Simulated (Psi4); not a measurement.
# LiH (SMILES [LiH]) at 6 levels

Wanted: a comparison of 6 runs (HF/STO-3G, DSD-PBEP86/cc-pVTZ, TPSSh/cc-pVTZ, wB97X-V/cc-pVTZ, CC3/cc-pVTZ, OMP2/cc-pVTZ) of LiH. 

The results are computed with Psi4 1.11.

### 1 The molecule

LiH: 2 atoms, total charge 0, spin state singlet. SMILES: `[LiH]`. The Li1–H2 distance was set to 2.872 Å, away from the relaxed value.

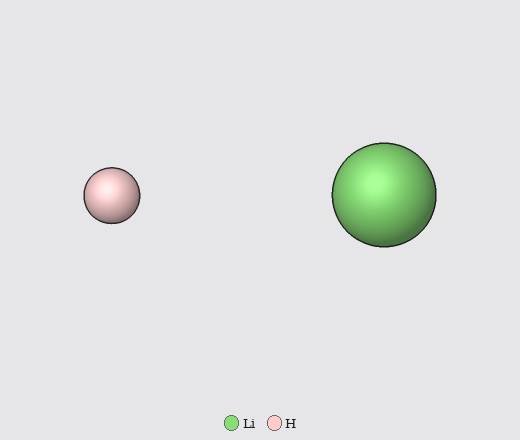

The structure, seen from a chosen angle (lithium green, hydrogen pink).

### 2 Energy and forces at HF/STO-3G (run 1)

input.in reads:

```
memory 1600 mb

molecule geom {
  0 1
  Li     0.000000     0.000000    -1.276600
  H      0.000000     0.000000     1.595700
  units angstrom
  symmetry c1
}

set basis STO-3G
set reference rhf
set puream true
set e_convergence 1e-09
set d_convergence 1e-08
set scf_type pk

E, wfn = gradient("hf", return_wfn=True)
```

Started as:

```
$ psi4 -i input.in -o input.out -n 1
```

input.out:

```text
[...]
  Running in c1 symmetry.
[...]
  Nuclear repulsion =    0.552703976607597
[...]
  Multiplicity = 1
[...]
  Nalpha       = 2
  Nbeta        = 2
[...]
    Number of basis functions: 6
[...]
   @RHF iter   1:    -7.65024548666473   -2.38812e-01   2.68921e-02 ADIIS/DIIS
[...]
   @RHF iter   8:    -7.72544404244636   -1.66089e-13   2.22116e-10 DIIS
[...]
    Orbital Energies [Eh]
    ---------------------
    Doubly Occupied:
       1A     -2.382739     2A     -0.183359
    Virtual:
       3A      0.059355     4A      0.152256     5A      0.152256
       6A      0.251627
    Final Occupation by Irrep:
              A
    DOCC [     2 ]
    NA   [     2 ]
    NB   [     2 ]
  @RHF Final Energy:    -7.72544404244636
   => Energetics <=
    Nuclear Repulsion Energy =              0.5527039766075967
    One-Electron Energy =                 -11.4241000354270383
    Two-Electron Energy =                   3.1459520163730836
    Total Energy =                         -7.7254440424463588
[...]
 Multipole Moments:
 ------------------------------------------------------------------------------------
     Multipole            Electronic (a.u.)      Nuclear  (a.u.)        Total (a.u.)
 ------------------------------------------------------------------------------------
 L = 1.  Multiply by 2.5417464519 to convert [e a0] to [Debye]
 Dipole X            :          0.0000000            0.0000000            0.0000000
 Dipole Y            :          0.0000000            0.0000000            0.0000000
 Dipole Z            :         -4.7357552            2.7008162           -2.0349390
 Magnitude           :                                                    2.0349390
[...]
  -Total Gradient:
     Atom            X                  Y                   Z
    ------   -----------------  -----------------  -----------------
       1        0.000000000000    -0.000000000000    -0.061888279303
       2       -0.000000000000     0.000000000000     0.061888279303
[...]
```

Wall time 1.1 s (1 thread of Intel Xeon 6975P-C (Granite Rapids), shared host); peak memory 0.18 GiB.

### 3 A single-point energy at DSD-PBEP86/cc-pVTZ (density fitting for correlation) (run 2)

hli.py reads:

```python
import psi4

psi4.set_memory(1600000000)
psi4.set_num_threads(1)
psi4.core.set_output_file('output.dat', False)

mol = psi4.geometry("""
Li
H 1 2.8723
symmetry c1
""")

options = {'basis': 'cc-pVTZ', 'puream': True, 'e_convergence': 1e-09, 'd_convergence': 1e-08, 'scf_type': 'pk', 'dft_radial_points': 99, 'dft_spherical_points': 590, 'num_frozen_docc': 0}
psi4.set_options(options)

result = psi4.energy("dsd-pbep86")
print('E =', round(result, 9))
for k, v in sorted(psi4.core.scalar_variables().items()):
    print(f'{k:45s} {v:18.10f}')
```

Started as:

```
$ python hli.py
```

output.dat:

```text
[...]
  Running in c1 symmetry.
[...]
  Nuclear repulsion =    0.552703976607597
[...]
  Multiplicity = 1
[...]
  Nalpha       = 2
  Nbeta        = 2
[...]
    Number of basis functions: 44
[...]
   @RKS iter   1:    -7.92151381131071   -1.75392e-01   2.82958e-03 DIIS/ADIIS
[...]
   @RKS iter   8:    -7.95671744442279   -4.32117e-11   9.63661e-09 DIIS
[...]
    Orbital Energies [Eh]
    ---------------------
    Doubly Occupied:
       1A     -2.387099     2A     -0.213819
    Virtual:
       3A     -0.047367     4A      0.005552     5A      0.005552
       6A      0.051627     7A      0.084617     8A      0.084617
       9A      0.088380    10A      0.113775    11A      0.164507
      12A      0.164507    13A      0.171826    14A      0.171826
      15A      0.230520    16A      0.372678    17A      0.372678
      18A      0.385879    19A      0.467090    20A      0.467090
      21A      0.469874    22A      0.469874    23A      0.473745
      24A      0.476189    25A      0.476189    26A      0.608265
[...]
  @RKS Final Energy:    -7.95671744442279
   => Energetics <=
    Nuclear Repulsion Energy =              0.5527039766075966
    One-Electron Energy =                 -11.3832847919649698
    Two-Electron Energy =                   3.4802930860861920
    DFT Exchange-Correlation Energy =      -0.6064297151516099
    Empirical Dispersion Energy =           0.0000000000000000
    VV10 Nonlocal Energy =                  0.0000000000000000
    Total Energy =                         -7.9567174444227922
[...]
 Multipole Moments:
 ------------------------------------------------------------------------------------
     Multipole            Electronic (a.u.)      Nuclear  (a.u.)        Total (a.u.)
 ------------------------------------------------------------------------------------
 L = 1.  Multiply by 2.5417464519 to convert [e a0] to [Debye]
 Dipole X            :          0.0000000            0.0000000            0.0000000
 Dipole Y            :          0.0000000            0.0000000            0.0000000
 Dipole Z            :         -6.3084956            2.7008162           -3.6076794
 Magnitude           :                                                    3.6076794
[...]
```

On the terminal:

```text
E = -7.980351669
CURRENT ENERGY                                     -7.9803516687
CURRENT REFERENCE ENERGY                           -7.9567174444
DD SOLVATION ENERGY                                 0.0000000000
DFT FUNCTIONAL TOTAL ENERGY                        -7.9567174444
DFT TOTAL ENERGY                                   -7.9803516687
DFT VV10 ENERGY                                     0.0000000000
DFT XC ENERGY                                      -0.6064297152
DOUBLE-HYBRID CORRECTION ENERGY                    -0.0236342243
DSD-PBEP86 DOUBLE-HYBRID CORRECTION ENERGY         -0.0236342243
DSD-PBEP86 TOTAL ENERGY                            -7.9803516687
GRID ELECTRONS ALPHA                                2.0000003578
GRID ELECTRONS BETA                                 2.0000003578
GRID ELECTRONS TOTAL                                4.0000007155
NUCLEAR REPULSION ENERGY                            0.5527039766
ONE-ELECTRON ENERGY                               -11.3832847920
PCM POLARIZATION ENERGY                             0.0000000000
PE ENERGY                                           0.0000000000
SCF ITERATION ENERGY                               -7.9567174444
SCF ITERATIONS                                      8.0000000000
SCF TOTAL ENERGY                                   -7.9567174444
TWO-ELECTRON ENERGY                                 3.4802930861
XC GRID RADIAL POINTS                              99.0000000000
XC GRID SPHERICAL POINTS                          590.0000000000
XC GRID TOTAL POINTS                           113439.0000000000
```

Run time: 2.3 s. Hardware: 1 thread of Intel Xeon 6975P-C (Granite Rapids), shared host; peak memory 0.46 GiB.

Runs 3 to 5 aren't shown in full; the table further down has their settings and results.

### 4 The energy at OMP2/cc-pVTZ (density fitting for correlation) (run 6)

input.json reads:

```json
{
 "schema_name": "qcschema_input",
 "schema_version": 1,
 "molecule": {
  "schema_name": "qcschema_molecule",
  "schema_version": 2,
  "symbols": ["Li", "H"],
  "geometry": [0.0, 0.0, -2.41242437, 0.0, 0.0, 3.01543598],
  "molecular_charge": 0,
  "molecular_multiplicity": 1,
  "fix_symmetry": "c1",
  "fix_com": true,
  "fix_orientation": true
 },
 "driver": "energy",
 "model": {
  "method": "omp2",
  "basis": "cc-pVTZ"
 },
 "keywords": {
  "puream": true,
  "e_convergence": 1e-09,
  "d_convergence": 1e-08,
  "scf_type": "pk",
  "num_frozen_docc": 0
 }
}
```

Started as:

```
$ psi4 --qcschema input.json -n 1 --memory 1600MB
```

stdout:

```text
[...]
  Running in c1 symmetry.
[...]
  Nuclear repulsion =    0.552703976623127
[...]
  Multiplicity = 1
[...]
  Nalpha       = 2
  Nbeta        = 2
[...]
    Number of basis functions: 44
[...]
   @RHF iter   1:    -7.89644566245073   -2.13902e-01   2.36452e-03 DIIS/ADIIS
[...]
   @RHF iter   9:    -7.92331132918538   -5.37259e-12   3.98866e-09 DIIS
[...]
    Orbital Energies [Eh]
    ---------------------
    Doubly Occupied:
       1A     -2.548614     2A     -0.238091
    Virtual:
       3A     -0.029148     4A      0.021036     5A      0.021036
       6A      0.067293     7A      0.103711     8A      0.103711
       9A      0.110420    10A      0.139988    11A      0.186210
      12A      0.186210    13A      0.197507    14A      0.197507
      15A      0.260770    16A      0.414164    17A      0.414164
      18A      0.428351    19A      0.494078    20A      0.494078
      21A      0.504716    22A      0.504716    23A      0.506508
      24A      0.506508    25A      0.521401    26A      0.659244
[...]
  @RHF Final Energy:    -7.92331132918538
   => Energetics <=
    Nuclear Repulsion Energy =              0.5527039766231274
    One-Electron Energy =                 -11.3786209469630730
    Two-Electron Energy =                   2.9026056411545658
    Total Energy =                         -7.9233113291853812
[...]
 Multipole Moments:
 ------------------------------------------------------------------------------------
     Multipole            Electronic (a.u.)      Nuclear  (a.u.)        Total (a.u.)
 ------------------------------------------------------------------------------------
 L = 1.  Multiply by 2.5417464519 to convert [e a0] to [Debye]
 Dipole X            :          0.0000000            0.0000000            0.0000000
 Dipole Y            :          0.0000000            0.0000000            0.0000000
 Dipole Z            :          0.4622461           -4.2218371           -3.7595910
 Magnitude           :                                                    3.7595910
[...]
	Warning: cc_lambda option is changed to TRUE
	For this residual convergence, default PCG convergence is:     1.00e-07
[...]
	DF-MP2 Total Energy (a.u.)         :    -7.96322289102137
[...]
	DF-MP2 Total Energy (a.u.)         :    -7.96426808090969
[...]
	DF-OMP2 Total Energy (a.u.)        :    -7.96426808091175
[...]
```

The result, in JSON:

```text
{
 "driver": "energy",
 "model": {
  "method": "omp2",
  "basis": "cc-pVTZ"
 },
 "success": true,
 "return_result": -7.964268080911748,
 "properties": {
  "calcinfo_nbasis": 44,
  "calcinfo_nmo": 44,
  "calcinfo_nalpha": 2,
  "calcinfo_nbeta": 2,
  "calcinfo_natom": 2,
  "nuclear_repulsion_energy": 0.5527039766231274,
  "return_energy": -7.964268080911748,
  "scf_one_electron_energy": -11.378620946963073,
  "scf_two_electron_energy": 2.9026056411545658,
  "scf_dipole_moment": [5.745374509464498e-15, 7.635757803369868e-17, -3.7595910485880513],
  "scf_total_energy": -7.923311329185381,
  "scf_iterations": 9,
  "mp2_singles_energy": 0.0,
  "mp2_doubles_energy": -0.03991156183598879,
  "mp2_correlation_energy": -0.03991156183598843,
  "mp2_total_energy": -7.96322289102137
 }
}
```

Run time: 1.7 s. Hardware: 1 thread of Intel Xeon 6975P-C (Granite Rapids), shared host; peak memory 0.3 GiB.

### 5 The series

| run | level | task | fitting correlation | energy (Eh) | HOMO energy (eV) | LUMO energy (eV) | HOMO–LUMO gap (eV) | wall time |
| --- | --- | --- | --- | --- | --- | --- | --- | --- |
| 1 | HF/STO-3G | gradient | – | -7.725444 | -4.99 | 1.62 | 6.60 | 1.1 s |
| 2 | DSD-PBEP86/cc-pVTZ (density fitting for correlation) | energy | density fitting | -7.980352 | -5.82 | -1.29 | 4.53 | 2.3 s |
| 3 | TPSSh/cc-pVTZ | gradient | – | -8.022045 | -4.20 | -2.40 | 1.80 | 6.3 s |
| 4 | wB97X-V/cc-pVTZ | energy | – | -8.007343 | -6.53 | -0.88 | 5.65 | 6.6 s |
| 5 | CC3/cc-pVTZ | energy | none | -7.979916 | -6.48 | -0.79 | 5.69 | 2.6 s |
| 6 | OMP2/cc-pVTZ (density fitting for correlation) | energy | density fitting | -7.964268 | -6.48 | -0.79 | 5.69 | 1.7 s |

### 6 Outcome

| quantity | value |
| --- | --- |
| run 6: total energy | -7.96427 Eh |
| run 6: HOMO energy (Hartree–Fock orbitals) | -6.48 eV |
| run 6: LUMO energy (Hartree–Fock orbitals) | -0.79 eV |
| run 6: HOMO–LUMO gap (Hartree–Fock orbitals) | 5.69 eV |
| run 6: correlation energy | -41.0 mEh |

In words: Over runs 1, 3, 4 the dipole moment (its size) runs from 5.17 D (HF/STO-3G) to 9.08 D (wB97X-V/cc-pVTZ). The two ends differ in method and basis. Over runs 1, 2, 3, 4 the HOMO–LUMO gap runs from 1.80 eV (TPSSh/cc-pVTZ) to 6.60 eV (HF/STO-3G). Totals of different functionals can't be ranked against each other. In run 5 the T1 diagnostic is large, so a single reference may not serve. In run 1 the basis is minimal, so the values are rough. All runs together took 21 s, the longest 6.6 s.
